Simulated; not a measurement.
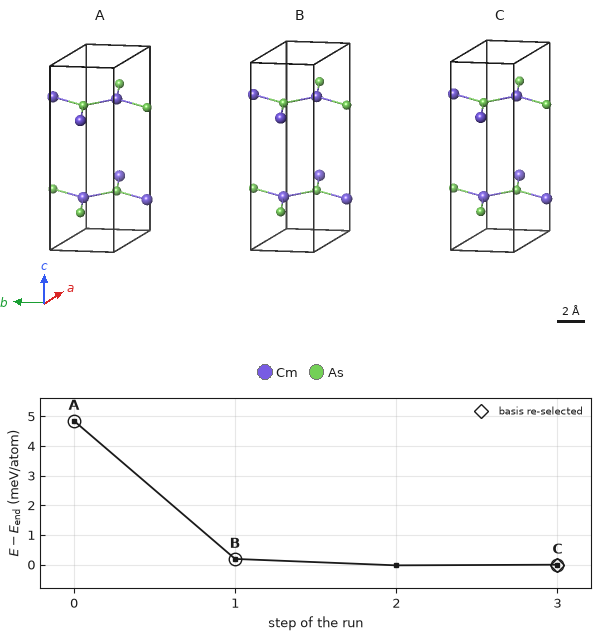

Frames of a relaxation of crystalline CmAs (built on the hBN type), marked on the history of the run. Style: ball-and-stick. Shown: the cell of the calculation, from a free direction.

Case: volume × 1.070.

Computed with DFT PBE, scalar-relativistic, plane waves, PAW.

Input file:
```yaml
crystal:
  lattice:
    - [4.8671743396, 1.0e-10, 0.0]
    - [-2.4335871699, 4.2150966227, 0.0]
    - [0.0, 0.0, 15.3989555104]
  atoms:
    - { symbol: Cm, position: [0.3333333333, 0.6666666667, 0.25], spin: 7.25 }
    - { symbol: Cm, position: [0.6666666667, 0.3333333333, 0.75], spin: 7.25 }
    - { symbol: As, position: [0.3333333333, 0.6666666667, 0.75] }
    - { symbol: As, position: [0.6666666667, 0.3333333333, 0.25] }
basis:
  ecutwfc: 420
  ecutrho_ratio: 4
kpoints:
  mp_grid: { grid: [8, 8, 4] }
hamiltonian:
  xc: pbe
scf:
  occupations: { method: gaussian, width: 0.05 }
output:
  forces: true
  stress: true
  eigenvalues: true
  populations: true
magnetization:
  spin_polarized: true
relax:
  f_tol: 0.01
  max_steps: 40
  cell: { stress_tol: 0.1, fix: [volume] }
```

Command:
```bash
dft run input.yaml --threads 2 --pin off --max-ram 3072MiB --backend cpu --events-out ev --progress --plain --runs-dir out
```

What happens along the run?

Answer. The atoms keep their places relative to the cell (all moves are under 0.005 Å). The drawn cell changes at constant volume: a = b 4.867 → 4.813 Å (−1.1 %), c 15.399 → 15.745 Å (+2.2 %). Near-neighbour distances that change, for instance: Cm1–As4 2.810 → 2.779 Å. The space group stays P6_3/mmc (No. 194). Over 2 accepted moves (3 points after the start) the energy falls by 4.8 meV per atom. All forces vanish by symmetry, so only the cell relaxes. Pressure: −0.63 GPa at the start and −0.03 GPa at the end. The SCF was repeated once at an unchanged geometry on a basis and grid sized afresh for the cell, which shifted the energy by less than 0.05 meV per atom at most. The run may lie on a higher electronic state than the lowest, so the end point isn't shown to be the ground-state structure. From step 0 to 1: energy −4.7 meV per atom. From step 1 to 3: energy −0.2 meV per atom.

The PBE fixed-volume relaxation behind this (4 atoms in its input) needed 1.7 min of wall time on 2 threads of Arm Neoverse V2. The host was shared, and the program was a development build.
